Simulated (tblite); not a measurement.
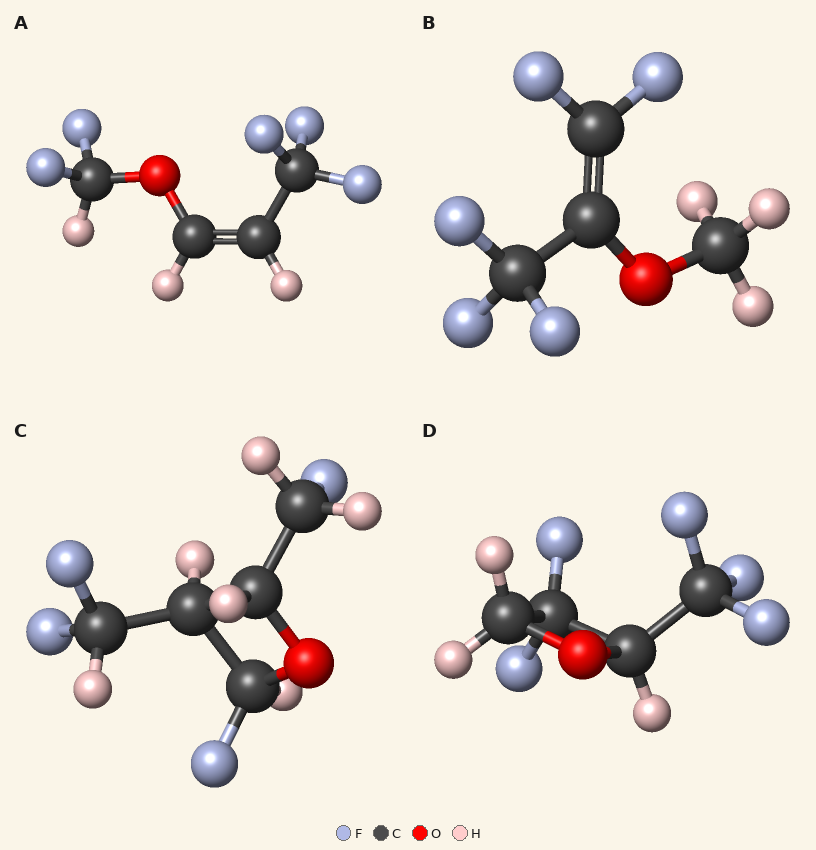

The picture comes from a calculation with tblite.

Match each picture to its SMILES.
(1) FC(F)O/C=C\C(F)(F)F
(2) COC(=C(F)F)C(F)(F)F
(3) FC[C@@H]1O[C@@H](F)[C@H]1C(F)F
(4) FC(F)(F)[C@H]1OCC1(F)F

A is (1), B is (2), C is (3), D is (4).

Cost: 4 timed runs behind this (inputs of 13 to 16 atoms) took 0.61 to 0.85 s of wall time each, on one thread of Arm Neoverse N1. The hosts were shared with other jobs.
